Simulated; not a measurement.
**Ligand exchange: C3H6O + NaI → C2H3IO + CH3Na**

Species: C3H6O `CC(C)=O`, singlet; NaI (Sodium Iodide), singlet; C2H3IO (acetyl iodide) `CC(=O)I`, singlet; CH3Na `[CH3][Na]`, singlet. The partners trade CH3 for I: C–CH3 and Na–I bonds give way to C–I and Na–CH3.

Shapes, held fixed at every level: PBE0-D4/def2-TZVP. Programs: an electronic-structure code. The zero-point and thermal change to 298 K, harmonic and unscaled (PBE0-D4/def2-TZVP), is -12.1 kJ/mol.

| level | kind | ΔH(298 K) (kJ/mol) | less CCSD(T)/def2-TZVPP |
| --- | --- | --- | --- |
| SPW92/def2-TZVPP | LDA | +256.3 | -28.5 |
| r2SCAN-D4/def2-TZVPP | meta-GGA | +279.1 | -5.7 |
| BHLYP-D4/def2-TZVPP | global hybrid | +308.8 | +24.0 |
| r2SCAN0-D4/def2-TZVPP | global hybrid | +303.4 | +18.6 |
| MP2/def2-TZVPP | perturbation theory | +281.4 | -3.4 |
| CCSD/def2-SVP | coupled cluster or CI | +326.0 | +41.2 |
| CCSD(T)/def2-TZVPP | coupled cluster or CI | +284.8 | 0.0 |

The highest level, CCSD(T)/def2-TZVPP, gives ΔH(298 K) = +284.8 kJ/mol; the levels span +256.3 to +326.0. The column of differences is taken from that level and isn't an error. No measured value is set beside it here. For atoms past krypton def2 sets carry core potentials with scalar relativity. Correlated rows may include outer-core shells of I, Na, which these sets cover unevenly.

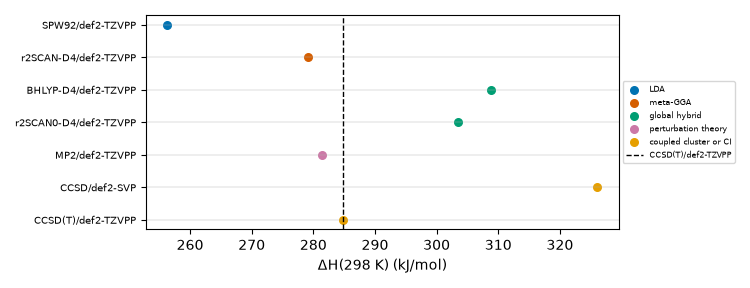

The values of the table, level by level.

Cost: 28 timed runs behind this (inputs of 2 to 10 atoms) took 0.36 s to 2.3 min of wall time each (median 2.4 s), on 2 to 4 threads of AMD EPYC 7R13 or Arm Neoverse V1 (where recorded). Among them: BHLYP-D4/def2-TZVPP single point (4 runs), 0.75 to 3.3 s each; PBE0-D4/def2-TZVP vibrational analysis (4 runs), 8.5 s to 2.3 min each. This isn't a like-for-like benchmark. Some hosts were shared with other jobs. The program was a development build.
